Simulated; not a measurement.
# Breaking a chain at one bond: linear Al chain

Runs of a linear Al chain, by PBEsol; each point is a run of its own. Both spins are treated alike. The vertical scale is logarithmic.

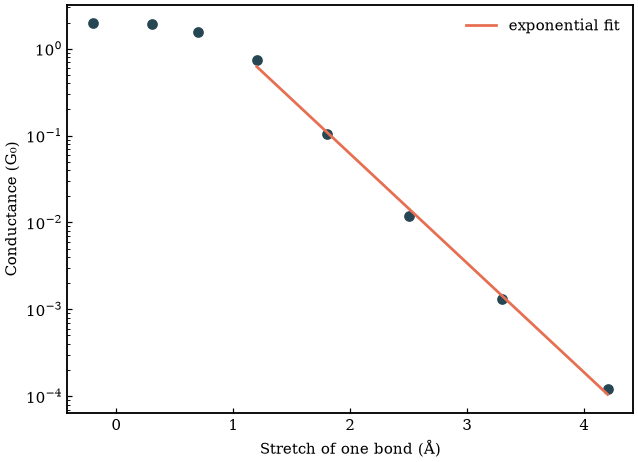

With the bond near its usual length the chain conducts 1.97 G₀; stretched by 4.2 Å it has 0.00012 G₀ left. Beyond 0.9 Å of stretch the conductance falls by a factor e for every 0.35 Å, which is a decay of β = 2.90 per Å. Single conductances are uncertain: the largest of the program's own error estimates, for steps of the potential in the leads, reaches 12 %, and others add to it.

Unless a measurement is named, the values are calculated.

Wall times in the study that this comes from, which may hold more runs than are used here (SCF, transmission and DOS, PBEsol, Al, 13 atoms, k-mesh 1×1×4, cutoff 420 eV): 8 runs, 12 to 15 s each, on 4 threads of Intel Xeon Platinum 8488C (Sapphire Rapids), shared host.
